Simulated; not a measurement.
## Geometry relaxation, with input and output: GaMoAs3 (part 1 of 2)

- system: GaMoAs3 (P1, 10 atoms in the cell)
- method: DFT, PBEsol, plane waves, PAW, no spin polarisation

The structure was built on a prototype by a generator; it need not be a known phase. Figures and captions count atoms from 1; the log counts them from 0 in places.

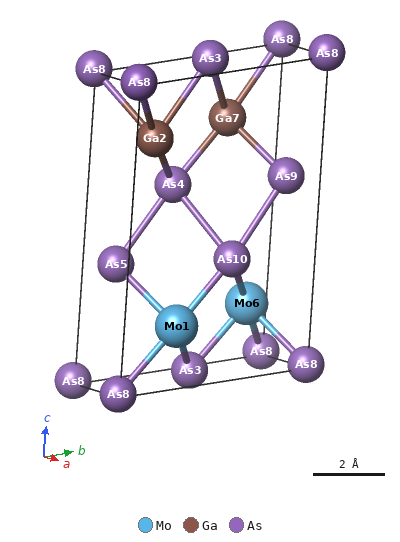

**Figure 1.** The starting structure (ball-and-stick view of the cell of the calculation, set on other vectors, seen slightly off an axis; atoms are numbered from 1 in the order of the input). An atom can appear more than once, as a periodic image.

## Input
```yaml
crystal:
  lattice:
    - [1.7248499224, 0.9264303839, 9.1216333444]
    - [-1.6011158838, 0.9629127586, 9.0959530575]
    - [0.1869233652, -3.9023270352, 18.2302466087]
  atoms:
    - { symbol: Mo, position: [0.5942412237, 0.5995885201, 0.3048711347] }
    - { symbol: Ga, position: [0.4105312074, 0.4058530826, 0.1938198212] }
    - { symbol: As, position: [0.9906868818, 1.003285234, 0.4933414866] }
    - { symbol: As, position: [0.7857725446, 0.7873681568, 0.408337245] }
    - { symbol: As, position: [0.2117542341, 0.1975859694, 0.100621562] }
    - { symbol: Mo, position: [0.5924099062, 0.6090866201, 0.7991427582] }
    - { symbol: Ga, position: [0.4172192265, 0.393737127, 0.6975644456] }
    - { symbol: As, position: [0.9680341938, 1.0243750588, 0.9984812214] }
    - { symbol: As, position: [0.7936094957, 0.8063611351, 0.8931409336] }
    - { symbol: As, position: [0.2232299299, 0.1989054559, 0.5984742593] }
kpoints:
  mp_grid: { grid: [6, 6, 4] }
hamiltonian:
  xc: pbesol
scf:
  occupations: { method: fermi_dirac, width: 0.05 }
relax:
  f_tol: 0.01
  cell: {}
  max_steps: 120
```

Launch command:
```bash
dft run input.yaml --threads 2 --pin off --max-ram 2211MiB --backend cpu --events-out ev --progress --plain --runs-dir out
```

## The program's output
```
basis.fft_grid_basis auto: the FFT boxes are laid along the combinations [[1, -1, 0], [0, 1, 0], [-1, -1, 1]] of the cell's own vectors, 3.326, 9.286 and 5.792 Å long. The dense box has 24×64×40 points. Along the cell's own vectors, as sized, it would have 64×64×125, 8.33 times as many. basis.fft_grid_basis: typed keeps the cell's own vectors: state it where this run's energies or levels are differenced outside the engine with another run's, or held beside a run that keeps those vectors.
Engine: dft, aarch64-unknown-linux-gnu
Pseudopotentials: kind: paw
Pseudopotential: Mo, paw, valence charge 14, recommended cutoff 420 eV (normal), Mo.paw
Pseudopotential: Ga, paw, valence charge 13, recommended cutoff 420 eV (normal), Ga.paw
Pseudopotential: As, paw, valence charge 15, recommended cutoff 420 eV (normal), As.paw
Functional definition: PBEsol
  exchange = pbesol_x
  correlation = pbesol_c
Crystal: 10 atoms, lattice volume = 175.470 Å³
Basis set: ecut = 420 eV, 3447 PW (Γ), FFT grids on a1−a2, a2, −a1−a2+a3, exchange–correlation on 48×128×80 points (8 copies of the dense FFT grid, shifted against one another)
Bands: 87, of which v1, the nominal top of the filled ones, is band 72 counted from 1 (71 counted from 0)
Symmetry: 1 space group operations
Space group: P1 (ITA 1), of the structure as read, at distance tolerance 5.6e-5 Å
k-points: 76 of 144 (time reversal used)
Non-local potential: Mo, projectors of the file, l = 0: 3, l = 1: 2, l = 2: 2, l = 3: 1
Non-local potential: Ga, projectors of the file, l = 0: 2, l = 1: 2, l = 2: 3, l = 3: 1
Non-local potential: As, projectors of the file, l = 0: 2, l = 1: 2, l = 2: 3, l = 3: 1
PAW form: soft (Blöchl's): semilocal exchange-correlation on the pseudo side does not see the compensation charge
PAW frozen core: Mo, regenerated for the run's functional, and the local potential with it (the file was generated under x = pbe(κ = 0.804, μ = 0.2195149727645171), c = pbe(β = 0.06672455060314922))
PAW frozen core: Ga, regenerated for the run's functional, and the local potential with it (the file was generated under x = pbe(κ = 0.804, μ = 0.2195149727645171), c = pbe(β = 0.06672455060314922))
PAW frozen core: As, regenerated for the run's functional, and the local potential with it (the file was generated under x = pbe(κ = 0.804, μ = 0.2195149727645171), c = pbe(β = 0.06672455060314922))
PAW one-centre angular grid: Mo, 590 points (default); XC on 64 Gauss nodes
PAW one-centre angular grid: Ga, 590 points (default); XC on 64 Gauss nodes
PAW one-centre angular grid: As, 590 points (default); XC on 64 Gauss nodes
Initial density: superposition of atomic densities (neutral atoms: chi_scale 0, normalization atom), corrected by the library's trained network
Initial wavefunctions: pseudopotential atomic-orbital guess
Functional: x = pbesol(κ = 0.804, μ = 0.12345679012345678), c = pbesol(β = 0.046)
SCF iter   1: F=—  HF=-46159.266319 eV  |F-HF|=—  |Δ(HF+E_count)|=         —  Δρ=4.85e-3  dr2=1.72e-1  ethr=1.77e-3  ⟨swp⟩=5.8  Hψ=22314  notcnv=0  defer=49
preconditioner: auto → Kerker (q_TF=auto, 2.640 Å⁻¹)  [metal: Δε(μ)=0.005 eV  Ē_g=10.947 eV  σ=0.050 eV  W_gap=0.03  n_scr=56 (ndim 8)  ℏωp=23.1 eV  f_vac=0.000  D(μ)=4.18/eV (n_scr^D=20)]
SCF iter   2: F=—  HF=-46159.258810 eV  |F-HF|=—  |Δ(HF+E_count)|=   7.51e-3  Δρ=2.89e-3  dr2=7.64e-2  ethr=1.19e-4  ⟨swp⟩=1.1  Hψ=7685  notcnv=0  defer=169
SCF iter   3: F=—  HF=-46159.254108 eV  |F-HF|=—  |Δ(HF+E_count)|=   4.70e-3  Δρ=1.08e-3  dr2=9.45e-3  ethr=5.31e-5  ⟨swp⟩=1.0  Hψ=6228  notcnv=0  defer=169
SCF iter   4: F=—  HF=-46159.252339 eV  |F-HF|=—  |Δ(HF+E_count)|=   1.77e-3  Δρ=4.14e-4  dr2=3.83e-4  ethr=6.56e-6  ⟨swp⟩=2.2  Hψ=9683  notcnv=0  defer=169
SCF iter   5: F=—  HF=-46159.252290 eV  |F-HF|=—  |Δ(HF+E_count)|=   4.88e-5  Δρ=1.58e-4  dr2=1.27e-4  ethr=2.66e-7  ⟨swp⟩=2.0  Hψ=7305  notcnv=0  defer=169
SCF iter   6: F=—  HF=-46159.252266 eV  |F-HF|=—  |Δ(HF+E_count)|=   2.38e-5  Δρ=5.53e-5  dr2=1.46e-5  ethr=8.82e-8  ⟨swp⟩=2.0  Hψ=8804  notcnv=0  defer=169
SCF iter   7: F=—  HF=-46159.252275 eV  |F-HF|=—  |Δ(HF+E_count)|=   9.55e-6  Δρ=2.04e-5  dr2=2.36e-6  ethr=1.02e-8  ⟨swp⟩=2.7  Hψ=10342  notcnv=0  defer=169
SCF iter   8: F=—  HF=-46159.252275 eV  |F-HF|=—  |Δ(HF+E_count)|=   3.09e-7  Δρ=5.34e-6  dr2=1.57e-7  ethr=1.64e-9  ⟨swp⟩=2.0  Hψ=9830  notcnv=0  defer=169
SCF iter   9: F=-46159.252275 eV  HF=-46159.252275 eV  |F-HF|=6.97e-8  |Δ(HF+E_count)|=   5.98e-9  Δρ=3.72e-6  dr2=3.07e-8  ethr=6.94e-11  ⟨swp⟩=4.0  Hψ=22827  notcnv=0
SCF 1 converged in 9 iterations: F = -46159.252275 eV  dr2 = 3.07e-8
  greatest PAW one-centre occupation: 0.999 electrons in one spin orbital (limit 2), on the As atom at site 9 (counted from 0), in its partial waves of l = 2
relax step   1: F+E_penalty+E_count = -46159.25227509 eV  Δ(F+E_penalty+E_count) = +0.000e0 eV  max|allowed force component| = 7.592e-1 eV/Å  Δτ_max = 0.0000 Å  P = +0.469 GPa  Ω = 175.470 Å³  (9 SCF iters, dr2 threshold 1.00e-7 eV, accepted)
Crystal: 10 atoms, lattice volume = 171.195 Å³
Basis set: ecut = 420 eV, 3363 PW (Γ), FFT grids on a1−a2, a2, −a1−a2+a3, exchange–correlation on 48×128×80 points (8 copies of the dense FFT grid, shifted against one another)
Initial density: handed on by an earlier stage of this run
Initial wavefunctions: those handed on with the density
iter 1 solved again at ethr=1.26e-4 eV; its pass at ethr=3.10e-3 eV (dr2=1.81e-1 eV) is discarded
SCF iter   1: F=—  HF=-46159.383403 eV  |F-HF|=—  |Δ(HF+E_count)|=         —  Δρ=6.70e-3  dr2=1.86e-1  ethr=1.26e-4  ⟨swp⟩=2.6  Hψ=35262  notcnv=0
preconditioner: auto → Kerker (q_TF=auto, 2.651 Å⁻¹)  [metal: Δε(μ)=0.007 eV  Ē_g=11.054 eV  σ=0.050 eV  W_gap=0.04  n_scr=56 (ndim 8)  ℏωp=23.4 eV  f_vac=0.000  D(μ)=4.99/eV (n_scr^D=36)]
SCF iter   2: F=—  HF=-46159.367772 eV  |F-HF|=—  |Δ(HF+E_count)|=   1.56e-2  Δρ=4.05e-3  dr2=7.56e-2  ethr=1.26e-4  ⟨swp⟩=1.0  Hψ=6612  notcnv=0
SCF iter   3: F=—  HF=-46159.357263 eV  |F-HF|=—  |Δ(HF+E_count)|=   1.05e-2  Δρ=7.32e-4  dr2=1.45e-3  ethr=5.25e-5  ⟨swp⟩=2.1  Hψ=8832  notcnv=0
SCF iter   4: F=—  HF=-46159.356832 eV  |F-HF|=—  |Δ(HF+E_count)|=   4.30e-4  Δρ=4.42e-4  dr2=3.56e-4  ethr=1.01e-6  ⟨swp⟩=2.1  Hψ=11958  notcnv=0
SCF iter   5: F=—  HF=-46159.356727 eV  |F-HF|=—  |Δ(HF+E_count)|=   1.05e-4  Δρ=1.39e-4  dr2=7.60e-5  ethr=2.47e-7  ⟨swp⟩=2.0  Hψ=9177  notcnv=0
SCF iter   6: F=—  HF=-46159.356705 eV  |F-HF|=—  |Δ(HF+E_count)|=   2.20e-5  Δρ=6.31e-5  dr2=1.74e-5  ethr=5.28e-8  ⟨swp⟩=2.0  Hψ=11923  notcnv=0
SCF iter   7: F=—  HF=-46159.356703 eV  |F-HF|=—  |Δ(HF+E_count)|=   2.29e-6  Δρ=2.44e-5  dr2=2.64e-6  ethr=1.21e-8  ⟨swp⟩=2.0  Hψ=8523  notcnv=0
SCF iter   8: F=-46159.356703 eV  HF=-46159.356703 eV  |F-HF|=1.85e-7  |Δ(HF+E_count)|=   2.18e-7  Δρ=6.50e-6  dr2=2.36e-7  ethr=6.94e-10  ⟨swp⟩=4.3  Hψ=23419  notcnv=0
SCF 2 converged in 8 iterations: F = -46159.356703 eV  dr2 = 2.36e-7
relax step   2: F+E_penalty+E_count = -46159.35670263 eV  Δ(F+E_penalty+E_count) = -1.044e-1 eV  max|allowed force component| = 3.082e-1 eV/Å  Δτ_max = 0.0623 Å  P = +2.342 GPa  Ω = 171.195 Å³  energy of the carried Pulay correction = +8.683e-4 eV  (8 SCF iters, dr2 threshold 1.00e-6 eV, accepted)
Crystal: 10 atoms, lattice volume = 176.753 Å³
Basis set: ecut = 420 eV, 3459 PW (Γ), FFT grids on a1−a2, a2, −a1−a2+a3, exchange–correlation on 48×128×80 points (8 copies of the dense FFT grid, shifted against one another)
iter 1 solved again at ethr=3.42e-5 eV; its pass at ethr=3.10e-3 eV (dr2=4.93e-2 eV) is discarded
SCF iter   1: F=—  HF=-46159.455400 eV  |F-HF|=—  |Δ(HF+E_count)|=         —  Δρ=2.86e-3  dr2=4.96e-2  ethr=3.42e-5  ⟨swp⟩=2.8  Hψ=32149  notcnv=0
preconditioner: auto → Kerker (q_TF=auto, 2.637 Å⁻¹)  [metal: Δε(μ)=0.012 eV  Ē_g=10.875 eV  σ=0.050 eV  W_gap=0.06  n_scr=56 (ndim 8)  ℏωp=23.0 eV  f_vac=0.000  D(μ)=3.88/eV (n_scr^D=18)]
SCF iter   2: F=—  HF=-46159.451536 eV  |F-HF|=—  |Δ(HF+E_count)|=   3.86e-3  Δρ=1.78e-3  dr2=2.32e-2  ethr=3.42e-5  ⟨swp⟩=1.0  Hψ=6612  notcnv=0
SCF iter   3: F=—  HF=-46159.448658 eV  |F-HF|=—  |Δ(HF+E_count)|=   2.88e-3  Δρ=4.72e-4  dr2=8.65e-4  ethr=1.61e-5  ⟨swp⟩=2.7  Hψ=10666  notcnv=0
SCF iter   4: F=—  HF=-46159.448339 eV  |F-HF|=—  |Δ(HF+E_count)|=   3.19e-4  Δρ=2.79e-4  dr2=2.28e-4  ethr=6.01e-7  ⟨swp⟩=2.1  Hψ=10846  notcnv=0
SCF iter   5: F=—  HF=-46159.448320 eV  |F-HF|=—  |Δ(HF+E_count)|=   1.90e-5  Δρ=7.61e-5  dr2=3.16e-5  ethr=1.58e-7  ⟨swp⟩=2.0  Hψ=11016  notcnv=0
SCF iter   6: F=—  HF=-46159.448305 eV  |F-HF|=—  |Δ(HF+E_count)|=   1.44e-5  Δρ=5.04e-5  dr2=9.40e-6  ethr=2.19e-8  ⟨swp⟩=2.0  Hψ=10788  notcnv=0
SCF iter   7: F=—  HF=-46159.448304 eV  |F-HF|=—  |Δ(HF+E_count)|=   1.43e-6  Δρ=1.52e-5  dr2=1.31e-6  ethr=6.53e-9  ⟨swp⟩=2.0  Hψ=10463  notcnv=0
SCF iter   8: F=-46159.448304 eV  HF=-46159.448304 eV  |F-HF|=1.55e-7  |Δ(HF+E_count)|=   1.84e-7  Δρ=4.66e-6  dr2=9.86e-8  ethr=6.94e-10  ⟨swp⟩=4.0  Hψ=23230  notcnv=0
SCF 3 converged in 8 iterations: F = -46159.448304 eV  dr2 = 9.86e-8
relax step   3: F+E_penalty+E_count = -46159.44830367 eV  Δ(F+E_penalty+E_count) = -9.160e-2 eV  max|allowed force component| = 1.080e-1 eV/Å  Δτ_max = 0.0312 Å  P = -0.809 GPa  Ω = 176.753 Å³  energy of the carried Pulay correction = -2.566e-4 eV  (8 SCF iters, dr2 threshold 1.00e-6 eV, accepted)
Crystal: 10 atoms, lattice volume = 174.356 Å³
Basis set: ecut = 420 eV, 3409 PW (Γ), FFT grids on a1−a2, a2, −a1−a2+a3, exchange–correlation on 48×128×80 points (8 copies of the dense FFT grid, shifted against one another)
iter 1 solved again at ethr=2.53e-5 eV; its pass at ethr=3.10e-3 eV (dr2=3.65e-2 eV) is discarded
SCF iter   1: F=—  HF=-46159.450865 eV  |F-HF|=—  |Δ(HF+E_count)|=         —  Δρ=2.53e-3  dr2=3.74e-2  ethr=2.53e-5  ⟨swp⟩=2.0  Hψ=29367  notcnv=0
preconditioner: auto → Kerker (q_TF=auto, 2.643 Å⁻¹)  [metal: Δε(μ)=0.041 eV  Ē_g=10.977 eV  σ=0.050 eV  W_gap=0.19  n_scr=56 (ndim 8)  ℏωp=23.2 eV  f_vac=0.000  D(μ)=3.42/eV (n_scr^D=14)]
SCF iter   2: F=—  HF=-46159.448922 eV  |F-HF|=—  |Δ(HF+E_count)|=   1.94e-3  Δρ=1.46e-3  dr2=1.62e-2  ethr=2.53e-5  ⟨swp⟩=1.0  Hψ=6612  notcnv=0
SCF iter   3: F=—  HF=-46159.447680 eV  |F-HF|=—  |Δ(HF+E_count)|=   1.24e-3  Δρ=2.71e-4  dr2=6.66e-4  ethr=1.13e-5  ⟨swp⟩=1.0  Hψ=6615  notcnv=0
SCF iter   4: F=—  HF=-46159.447622 eV  |F-HF|=—  |Δ(HF+E_count)|=   5.76e-5  Δρ=1.69e-4  dr2=1.02e-4  ethr=4.62e-7  ⟨swp⟩=2.0  Hψ=11748  notcnv=0
SCF iter   5: F=—  HF=-46159.447598 eV  |F-HF|=—  |Δ(HF+E_count)|=   2.47e-5  Δρ=4.99e-5  dr2=1.76e-5  ethr=7.10e-8  ⟨swp⟩=2.0  Hψ=11248  notcnv=0
SCF iter   6: F=—  HF=-46159.447597 eV  |F-HF|=—  |Δ(HF+E_count)|=   1.16e-6  Δρ=3.00e-5  dr2=3.64e-6  ethr=1.22e-8  ⟨swp⟩=2.0  Hψ=8181  notcnv=0
SCF iter   7: F=-46159.447596 eV  HF=-46159.447596 eV  |F-HF|=4.82e-7  |Δ(HF+E_count)|=   5.81e-7  Δρ=1.26e-5  dr2=4.46e-7  ethr=6.94e-10  ⟨swp⟩=5.0  Hψ=25177  notcnv=0
SCF 4 converged in 7 iterations: F = -46159.447596 eV  dr2 = 4.46e-7
  greatest PAW one-centre occupation: 0.999 electrons in one spin orbital (limit 2), on the As atom at site 4 (counted from 0), in its partial waves of l = 2
relax step   4: F+E_penalty+E_count = -46159.44759551 eV  Δ(F+E_penalty+E_count) = +7.082e-4 eV  max|allowed force component| = 2.953e-1 eV/Å  Δτ_max = 0.0381 Å  P = +1.245 GPa  Ω = 174.356 Å³  energy of the carried Pulay correction = +2.242e-4 eV  (7 SCF iters, dr2 threshold 1.00e-6 eV, rejected (line search))
Crystal: 10 atoms, lattice volume = 175.830 Å³
Basis set: ecut = 420 eV, 3431 PW (Γ), FFT grids on a1−a2, a2, −a1−a2+a3, exchange–correlation on 48×128×80 points (8 copies of the dense FFT grid, shifted against one another)
iter 1 solved again at ethr=6.57e-6 eV; its pass at ethr=3.10e-3 eV (dr2=9.46e-3 eV) is discarded
SCF iter   1: F=—  HF=-46159.461140 eV  |F-HF|=—  |Δ(HF+E_count)|=         —  Δρ=1.30e-3  dr2=9.35e-3  ethr=6.57e-6  ⟨swp⟩=2.3  Hψ=27687  notcnv=0
preconditioner: auto → Kerker (q_TF=auto, 2.639 Å⁻¹)  [metal: Δε(μ)=0.014 eV  Ē_g=10.920 eV  σ=0.050 eV  W_gap=0.07  n_scr=56 (ndim 8)  ℏωp=23.1 eV  f_vac=0.000  D(μ)=3.74/eV (n_scr^D=18)]
SCF iter   2: F=—  HF=-46159.460653 eV  |F-HF|=—  |Δ(HF+E_count)|=   4.88e-4  Δρ=7.62e-4  dr2=3.80e-3  ethr=6.49e-6  ⟨swp⟩=1.0  Hψ=6612  notcnv=0
SCF iter   3: F=—  HF=-46159.460361 eV  |F-HF|=—  |Δ(HF+E_count)|=   2.92e-4  Δρ=1.25e-4  dr2=9.42e-5  ethr=2.64e-6  ⟨swp⟩=1.4  Hψ=6683  notcnv=0
SCF iter   4: F=—  HF=-46159.460384 eV  |F-HF|=—  |Δ(HF+E_count)|=   2.26e-5  Δρ=9.21e-5  dr2=2.23e-5  ethr=6.54e-8  ⟨swp⟩=2.0  Hψ=11293  notcnv=0
SCF iter   5: F=—  HF=-46159.460379 eV  |F-HF|=—  |Δ(HF+E_count)|=   4.93e-6  Δρ=2.55e-5  dr2=4.87e-6  ethr=1.55e-8  ⟨swp⟩=2.0  Hψ=9583  notcnv=0
SCF iter   6: F=—  HF=-46159.460379 eV  |F-HF|=—  |Δ(HF+E_count)|=   3.13e-7  Δρ=1.32e-5  dr2=1.10e-6  ethr=3.39e-9  ⟨swp⟩=2.0  Hψ=8662  notcnv=0
SCF iter   7: F=—  HF=-46159.460379 eV  |F-HF|=—  |Δ(HF+E_count)|=   1.05e-7  Δρ=6.92e-6  dr2=1.94e-7  ethr=7.64e-10  ⟨swp⟩=2.0  Hψ=9420  notcnv=0
SCF iter   8: F=—  HF=-46159.460379 eV  |F-HF|=—  |Δ(HF+E_count)|=   1.73e-8  Δρ=2.03e-6  dr2=1.94e-8  ethr=1.35e-10  ⟨swp⟩=3.0  Hψ=12141  notcnv=0
SCF iter   9: F=—  HF=-46159.460379 eV  |F-HF|=—  |Δ(HF+E_count)|=   2.44e-9  Δρ=6.87e-7  dr2=3.67e-9  ethr=1.35e-11  ⟨swp⟩=2.0  Hψ=11878  notcnv=0
SCF iter  10: F=—  HF=-46159.460379 eV  |F-HF|=—  |Δ(HF+E_count)|=  7.57e-10  Δρ=3.34e-7  dr2=5.98e-10  ethr=2.55e-12  ⟨swp⟩=2.0  Hψ=11080  notcnv=0
SCF iter  11: F=-46159.460379 eV  HF=-46159.460379 eV  |F-HF|=3.64e-11  |Δ(HF+E_count)|=  9.46e-11  Δρ=9.76e-8  dr2=4.99e-11  ethr=1.00e-12  ⟨swp⟩=5.0  Hψ=24075  notcnv=0
SCF 5 converged in 11 iterations: F = -46159.460379 eV  dr2 = 4.99e-11
relax step   5: F+E_penalty+E_count = -46159.46037888 eV  Δ(F+E_penalty+E_count) = -1.208e-2 eV  max|allowed force component| = 3.193e-2 eV/Å  Δτ_max = 0.0220 Å  P = -0.198 GPa  Ω = 175.830 Å³  energy of the carried Pulay correction = -7.226e-5 eV  (11 SCF iters, accepted)
Crystal: 10 atoms, lattice volume = 175.535 Å³
Basis set: ecut = 420 eV, 3435 PW (Γ), FFT grids on a1−a2, a2, −a1−a2+a3, exchange–correlation on 48×128×80 points (8 copies of the dense FFT grid, shifted against one another)
iter 1 solved again at ethr=1.71e-6 eV; its pass at ethr=3.10e-3 eV (dr2=2.47e-3 eV) is discarded
SCF iter   1: F=—  HF=-46159.461695 eV  |F-HF|=—  |Δ(HF+E_count)|=         —  Δρ=7.24e-4  dr2=2.47e-3  ethr=1.71e-6  ⟨swp⟩=2.0  Hψ=27109  notcnv=0
preconditioner: auto → Kerker (q_TF=auto, 2.640 Å⁻¹)  [metal: Δε(μ)=0.042 eV  Ē_g=10.928 eV  σ=0.050 eV  W_gap=0.20  n_scr=56 (ndim 8)  ℏωp=23.1 eV  f_vac=0.000  D(μ)=3.58/eV (n_scr^D=14)]
SCF iter   2: F=—  HF=-46159.461543 eV  |F-HF|=—  |Δ(HF+E_count)|=   1.52e-4  Δρ=4.17e-4  dr2=1.10e-3  ethr=1.71e-6  ⟨swp⟩=1.0  Hψ=6612  notcnv=0
SCF iter   3: F=—  HF=-46159.461447 eV  |F-HF|=—  |Δ(HF+E_count)|=   9.60e-5  Δρ=8.17e-5  dr2=4.52e-5  ethr=7.67e-7  ⟨swp⟩=1.5  Hψ=6862  notcnv=0
SCF iter   4: F=—  HF=-46159.461457 eV  |F-HF|=—  |Δ(HF+E_count)|=   9.44e-6  Δρ=5.57e-5  dr2=7.25e-6  ethr=3.14e-8  ⟨swp⟩=2.0  Hψ=11687  notcnv=0
SCF iter   5: F=—  HF=-46159.461454 eV  |F-HF|=—  |Δ(HF+E_count)|=   2.12e-6  Δρ=1.52e-5  dr2=1.11e-6  ethr=5.04e-9  ⟨swp⟩=2.1  Hψ=9487  notcnv=0
SCF iter   6: F=—  HF=-46159.461454 eV  |F-HF|=—  |Δ(HF+E_count)|=   1.44e-7  Δρ=7.96e-6  dr2=3.30e-7  ethr=2.00e-10  ⟨swp⟩=5.0  Hψ=24291  notcnv=0
SCF iter   7: F=-46159.461454 eV  HF=-46159.461454 eV  |F-HF|=3.83e-8  |Δ(HF+E_count)|=   3.55e-8  Δρ=3.71e-6  dr2=5.09e-8  ethr=2.00e-10  ⟨swp⟩=4.0  Hψ=20510  notcnv=0
SCF 6 converged in 7 iterations: F = -46159.461454 eV  dr2 = 5.09e-8
```

The PBEsol relaxation behind this (10 atoms in its input) took 6.2 min (wall time) on 2 threads of Arm Neoverse V2, with a peak memory of 1.1 GiB. The host was shared with other jobs. The program was a development build.
